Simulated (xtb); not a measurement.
# CH4F2OZr (SMILES [CH3][Zr]([OH])([F])[F]): GFN0-xTB

What is the energy change on altering one bond length of CH4F2OZr at GFN0-xTB? 

The calculation is run with xtb 6.7.1.

## 1. The molecule

CH4F2OZr has 9 atoms, charge 0, and is taken as a singlet. As SMILES, `[CH3][Zr]([OH])([F])[F]`. Geometry: a GFN2-xTB relaxation, a rough one for these elements and not checked as a minimum. This is one conformer, not always the lowest.

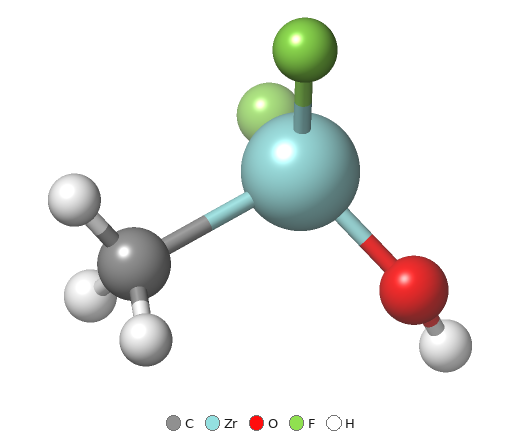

Viewed from a chosen angle; carbon grey, zirconium light teal, oxygen red, fluorine green, hydrogen white.

## 2. Energy and forces at GFN0-xTB

The input, start.xyz:

```xyz
9

C     -1.32810000    -0.03228000    -0.15518000
Zr     0.85260000     0.33900000    -0.22900000
O      1.48843000    -0.27508000     1.40807000
F      1.39588000    -0.79909000    -1.60921000
F      0.94076000     2.14533000    -0.71693000
H     -1.76765000     0.08981000     0.84852000
H     -1.55548000    -1.05327000    -0.50948000
H     -1.82159000     0.68513000    -0.83608000
H      1.79515000    -1.09955000     1.79928000
```

On the command line:

```
xtb start.xyz --grad --gfn 0 --json -c 0 --parallel 1 > xtb.out 2> xtb.err
```

The program printed:

```text
* xtb version 6.7.1
[...]
          :  # basis functions                  34          :
[...]
          :  # electrons                        32          :
[...]
 Zeroth order Hamiltonian       ...        0 min,  0.000 sec ( 19.199%)
[...]
         ::                     SUMMARY                     ::
         :::::::::::::::::::::::::::::::::::::::::::::::::::::
         :: total energy             -17.178274061652 Eh    ::
         :: gradient norm              0.034068983370 Eh/a0 ::
         :: HOMO-LUMO gap              3.450927852400 eV    ::
         ::.................................................::
         :: H0 energy                -16.978685312001 Eh    ::
         :: repulsion energy           0.120692859402 Eh    ::
         :: electrostat energy        -0.318375458942 Eh    ::
         :: -> Gsolv                   0.000000000000 Eh    ::
         ::    -> Gsasa                0.000000000000 Eh    ::
         ::    -> Gshift               0.000000000000 Eh    ::
         :: dispersion energy         -0.001906150111 Eh    ::
         :: short-range corr.         -0.000000000000 Eh    ::
         :: add. restraining           0.000000000000 Eh    ::
         :: total charge              -0.000000000000 e     ::
         :::::::::::::::::::::::::::::::::::::::::::::::::::::
[...]
        16        2.0000           -0.4199419             -11.4272 (HOMO)
        17                         -0.2931227              -7.9763 (LUMO)
[...]
     #   Z          covCN         q      C6AA      α(0)
     1   6          3.573    -0.813    49.763    10.353
     2  40          2.843     1.300   278.032    34.547
     3   8          1.507    -0.905    33.717     7.845
     4   9          0.641    -0.335    12.802     4.125
     5   9          0.641    -0.333    12.778     4.121
     6   1          0.927     0.236     0.933     1.510
     7   1          0.930     0.222     0.993     1.558
     8   1          0.933     0.217     1.017     1.577
     9   1          0.838     0.412     0.460     1.063
[...]
     #   Z sym  total        # sym  WBO       # sym  WBO       # sym  WBO
 ---------------------------------------------------------------------------
     1   6      3.644 --     6      0.964     7      0.964     8      0.963
                             2      0.744
     2  40      3.290 --     3      0.944     4      0.751     1      0.744
                             5      0.735
     3   8      1.915 --     9      0.952     2      0.944
     4   9      0.758 --     2      0.751
     5   9      0.746 --     2      0.735
     6   1      0.986 --     1      0.964
     7   1      0.985 --     1      0.964
     8   1      0.985 --     1      0.963
     9   1      0.980 --     3      0.952
 ---------------------------------------------------------------------------
[...]
          | TOTAL ENERGY              -17.178274061652 Eh   |
          | GRADIENT NORM               0.034068983370 Eh/α |
          | HOMO-LUMO GAP               3.450927852400 eV   |
           -------------------------------------------------
[...]
```

Standard error:

```text
normal termination of xtb
```

It took 0.022 s on 1 thread of Arm Neoverse V2, shared host.

## 3. The distorted shape, same level

The input, .CHRG:

```
0
```

The input, .UHF:

```
0
```

The input, mol.xyz:

```xyz
9

C     -1.655196    -0.087970    -0.144107
Zr     0.852600     0.339000    -0.229000
O      1.488430    -0.275080     1.408070
F      1.395880    -0.799090    -1.609210
F      0.940760     2.145330    -0.716930
H     -2.094746     0.034120     0.859593
H     -1.882576    -1.108960    -0.498407
H     -2.148686     0.629440    -0.825007
H      1.795150    -1.099550     1.799280
```

On the command line:

```
xtb --json --grad --gfn 0 -- mol.xyz | tee xtb.out
```

The program printed, shortened:

```text
* xtb version 6.7.1
[...]
          :  # basis functions                  34          :
[...]
          :  # electrons                        32          :
[...]
 Zeroth order Hamiltonian       ...        0 min,  0.000 sec ( 19.021%)
[...]
         ::                     SUMMARY                     ::
         :::::::::::::::::::::::::::::::::::::::::::::::::::::
         :: total energy             -17.170845642600 Eh    ::
         :: gradient norm              0.038320281104 Eh/a0 ::
         :: HOMO-LUMO gap              3.168229305825 eV    ::
         ::.................................................::
         :: H0 energy                -16.967324514164 Eh    ::
         :: repulsion energy           0.113809657473 Eh    ::
         :: electrostat energy        -0.315492112383 Eh    ::
         :: -> Gsolv                   0.000000000000 Eh    ::
         ::    -> Gsasa                0.000000000000 Eh    ::
         ::    -> Gshift               0.000000000000 Eh    ::
         :: dispersion energy         -0.001838673526 Eh    ::
         :: short-range corr.         -0.000000000000 Eh    ::
         :: add. restraining           0.000000000000 Eh    ::
         :: total charge               0.000000000000 e     ::
         :::::::::::::::::::::::::::::::::::::::::::::::::::::
[...]
        16        2.0000           -0.4129961             -11.2382 (HOMO)
        17                         -0.2965658              -8.0700 (LUMO)
[...]
          | TOTAL ENERGY              -17.170845642600 Eh   |
          | GRADIENT NORM               0.038320281104 Eh/α |
          | HOMO-LUMO GAP               3.168229305825 eV   |
           -------------------------------------------------
[...]
```

Standard error:

```text
normal termination of xtb
```

Run time: 0.022 s. Hardware: 1 thread of Arm Neoverse V2, shared host.

## 4. Results

At GFN0-xTB:

| quantity | value |
| --- | --- |
| first shape: total energy | -17.17827 Eh |
| first shape: dipole moment | 2.93 D |
| first shape: HOMO energy | -11.43 eV |
| first shape: LUMO energy | -7.98 eV |
| first shape: HOMO–LUMO gap | 3.45 eV |
| first shape: dispersion energy | -5.00 kJ/mol |
| first shape: largest force on an atom | 0.868 eV/Å |
| first shape: mean polarisability (D4 model) | 66.7 bohr³ |
| distorted shape: total energy | -17.17085 Eh |
| distorted shape: dipole moment | 4.28 D |
| distorted shape: HOMO energy | -11.24 eV |
| distorted shape: LUMO energy | -8.07 eV |
| distorted shape: HOMO–LUMO gap | 3.17 eV |
| distorted shape: dispersion energy | -4.83 kJ/mol |
| distorted shape: largest force on an atom | 1.258 eV/Å |
| distorted shape: mean polarisability (D4 model) | 67.1 bohr³ |
| energy change with the C1–Zr2 bond stretched from 2.213 to 2.545 Å | 0.202 eV |

**Reading.** With the C1–Zr2 bond stretched from 2.213 to 2.545 Å the energy rises by 0.20 eV (4.7 kcal/mol). The first shape isn't relaxed at this level, so the change isn't measured from a minimum. The largest force (first shape) is 0.87 eV/Å: the shape isn't a stationary point for this species at this level.
